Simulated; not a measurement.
# Two runs on C₂H₄SSi

System: C₂H₄SSi.
Method of run 1: RKS PBE0-D4/def2-TZVPP.

The geometry comes from this level: PBE0-D4/def2-TZVP. Text and figures count atoms from 1; the logs count them from 0 in places.

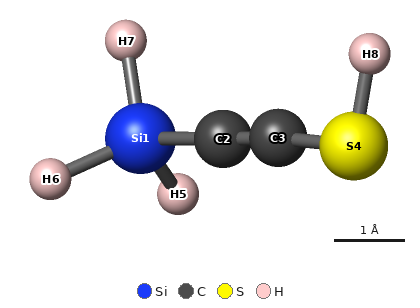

The structure as given in the input (ball-and-stick view, seen at a tilt; atoms are numbered from 1 in the order of the input). Bond lengths as drawn: C–C 1.21 Å, C–S 1.68 Å, C–Si 1.82 Å, H–S 1.35 Å and H–Si 1.48 Å.

## Input, run 1
```yaml
crystal:
  periodic: [false, false, false]
  atoms:
    - {symbol: Si, position_ang: [-0.315292, 1.472240, -0.615073]}
    - {symbol: C, position_ang: [-0.112845, -0.193987, 0.079267]}
    - {symbol: C, position_ang: [0.040467, -1.305685, 0.541211]}
    - {symbol: S, position_ang: [0.116073, -2.848310, 1.189562]}
    - {symbol: H, position_ang: [-1.150976, 1.412343, -1.840213]}
    - {symbol: H, position_ang: [-0.967813, 2.361019, 0.378551]}
    - {symbol: H, position_ang: [1.025169, 2.010566, -0.955584]}
    - {symbol: H, position_ang: [1.457316, -2.965287, 1.166381]}
basis:
  gaussian: {orbitals: def2-TZVPP}
hamiltonian: {xc: pbe0, dispersion: d4}
output: {orbitals: {seedname: orbitals}}
```

Hardware: 4 CPU threads, shared host.

## Output (run 1)
```
Functional definition: PBE0
  parameter a = 0.25
  parameter kappa = 0.804
  parameter beta = 0.06672455060314922
  exchange = (1 - a)*pbe_x(kappa = kappa, mu = beta*pi^2/3) + a*exact_x
  correlation = pbe_c(beta = beta)
1202 factors; their error is unknown
mean field evaluation 1: about -20835.1002 eV, gradient 5.2e1 eV
mean field evaluation 2: about -20823.2276 eV, gradient 7.9e1 eV
mean field evaluation 4: about -20841.3451 eV, gradient 1.4e1 eV
mean field evaluation 8: about -20841.8198 eV, gradient 2.5e-1 eV
mean field evaluation 16: about -20841.8540 eV, gradient 8.5e-5 eV
mean field -20841.85404218 eV, -765.9240089340 hartree, gradient 8.5e-5 eV, S^2 0.000000; 0 other end points of the search recorded, 0 dependent functions left out
reference -20841.85407380 eV, -765.9240100962 hartree; 23, 23 occupied and 179, 179 virtual orbitals, 1202 factors
Total energy: -20841.99344007 eV, -765.9291317119 hartree
```

The input of run 2 differs as follows (lines with − go, lines with + come):
```diff
-  gaussian: {orbitals: def2-TZVPP}
+  gaussian: {orbitals: def2-SVP}
```

How does run 2 compare with run 1?

The total energy of run 2 is 206.4 kcal/mol higher, which measures the change of settings and not a stability. The HOMO goes from −7.02 to −6.94 eV. The LUMO goes from −0.81 to −0.58 eV. The basis functions go from 202 to 84.

## Output (run 2)
```
Functional definition: PBE0
  parameter a = 0.25
  parameter kappa = 0.804
  parameter beta = 0.06672455060314922
  exchange = (1 - a)*pbe_x(kappa = kappa, mu = beta*pi^2/3) + a*exact_x
  correlation = pbe_c(beta = beta)
823 factors; integrals over basis functions are off by at most 1.1e-3 eV
mean field evaluation 1: about -20828.0156 eV, gradient 4.2e1 eV
mean field evaluation 2: about -20822.2598 eV, gradient 5.9e1 eV
mean field evaluation 4: about -20832.6588 eV, gradient 7.8e0 eV
mean field evaluation 8: about -20832.9015 eV, gradient 1.7e-1 eV
mean field evaluation 16: about -20832.9016 eV, gradient 5.3e-5 eV
mean field -20832.90157413 eV, -765.5950118015 hartree, gradient 5.3e-5 eV, S^2 0.000000; 0 other end points of the search recorded, 0 dependent functions left out
reference -20832.90159972 eV, -765.5950127417 hartree; 23, 23 occupied and 61, 61 virtual orbitals, 823 factors
Total energy: -20833.04096598 eV, -765.6001343574 hartree
```

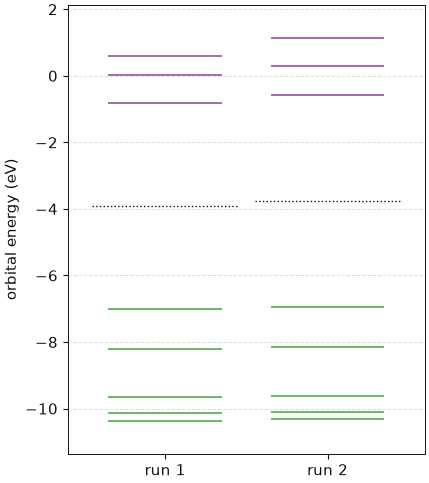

The five highest filled and three lowest empty orbital energies of the two runs; the dotted lines part filled from empty levels. The HOMO–LUMO gap is 6.21 eV in run 1 and 6.36 eV in run 2.

## The two runs side by side

```csv
quantity,run 1,run 2
outcome,converged,converged
total energy (hartree),−765.929132,−765.600134
HOMO (eV),−7.02,−6.94
LUMO (eV),−0.81,−0.58
basis functions,202,84
wall time (shared host),1.4 s,0.55 s
```
